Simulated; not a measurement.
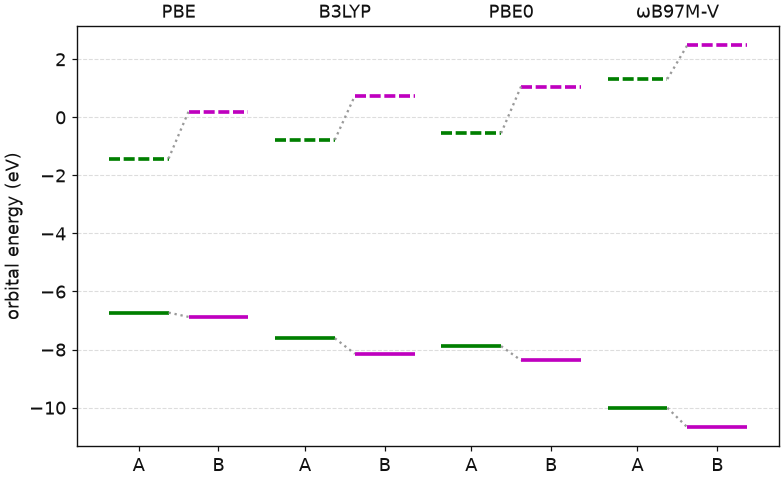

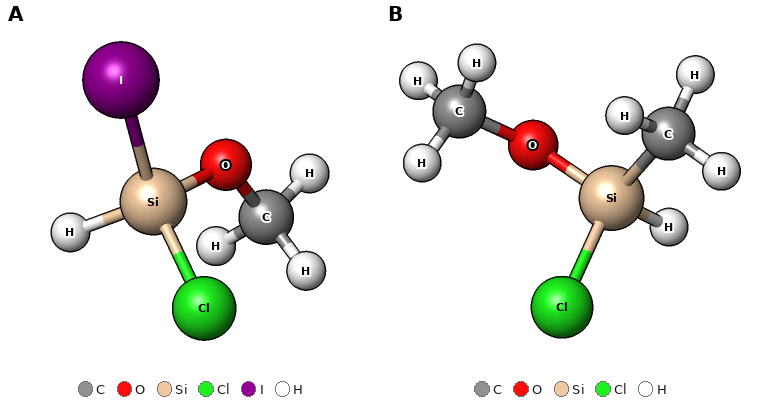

One change: A, CH₄ClIOSi (SMILES CO[Si@@H](Cl)I), becomes B, C₂H₇ClOSi (SMILES CO[Si@@H](C)Cl). I on Si is replaced by CH₃. HOMO (solid) and LUMO (dashed) computed in def2-TZVPP at PBE0-D4/def2-TZVP geometries, both minima by their frequencies, gas phase. Empty levels above zero depend strongly on the basis.

> What does the change do to HOMO and LUMO?

PBE: the HOMO falls by 0.15 eV, the LUMO rises by 1.62 eV, and the separation goes from 5.30 to 7.07 eV. B3LYP: the HOMO falls by 0.54 eV, the LUMO rises by 1.51 eV, and the separation goes from 6.83 to 8.88 eV. PBE0: the HOMO falls by 0.49 eV, the LUMO rises by 1.61 eV, and the separation goes from 7.33 to 9.43 eV. ωB97M-V: the HOMO falls by 0.67 eV, the LUMO rises by 1.17 eV, and the separation goes from 11.32 to 13.16 eV.

> Do the functionals agree on the effect?

They agree on the direction for both levels; the HOMO shift lies between −0.67 and −0.15 eV and the LUMO shift between 1.17 and 1.62 eV, while the separations themselves differ by up to 6.1 eV between functionals.

Caveats: core potentials past krypton; spin-orbit coupling is left out, and with I it can shift these values; one conformer of each flexible molecule.
